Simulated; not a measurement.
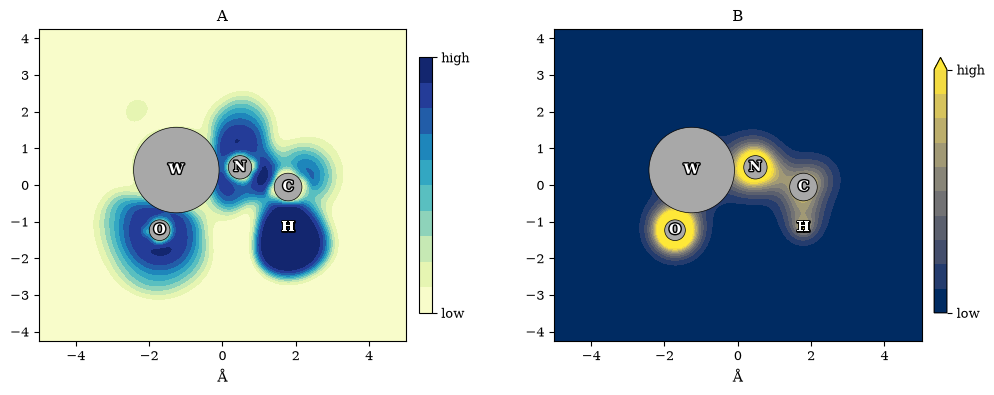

C₂H₆ClNOW (SMILES C[N]=[W]([CH3])(=[O])[Cl]): 2 fields on the plane of atoms N4, C1 and H8, with unlabelled colour scales. Grey discs cover the atomic cores.

Geometry: PBE0-D4/def2-SVP; core potentials replace the inner electrons of W.

The calculation used isolated molecule in a Gaussian basis; Kohn-Sham density functional theory, functional PBE0.

Which field does each panel show? The fields are: electron density and electron localisation function.

Panel A: electron localisation function. Panel B: electron density. From the grid: C–N (1.42 Å): the density is about 2 e/Å³ at the midpoint; the ELF peaks at about 0.95 between the atoms; a covalent bond. W–O (1.70 Å): the density is about 1.8 e/Å³ at the midpoint; the ELF peaks at about 0.80 in the valence shell of O, 0.5 Å from its nucleus, and drops to about 0.35 between the two atoms.

Timing: the run behind this (12 atoms in its input) took 13 s on 2 threads of Intel Xeon Platinum 8259CL (Skylake/Cascade Lake). The host was shared, and the program was a development build.
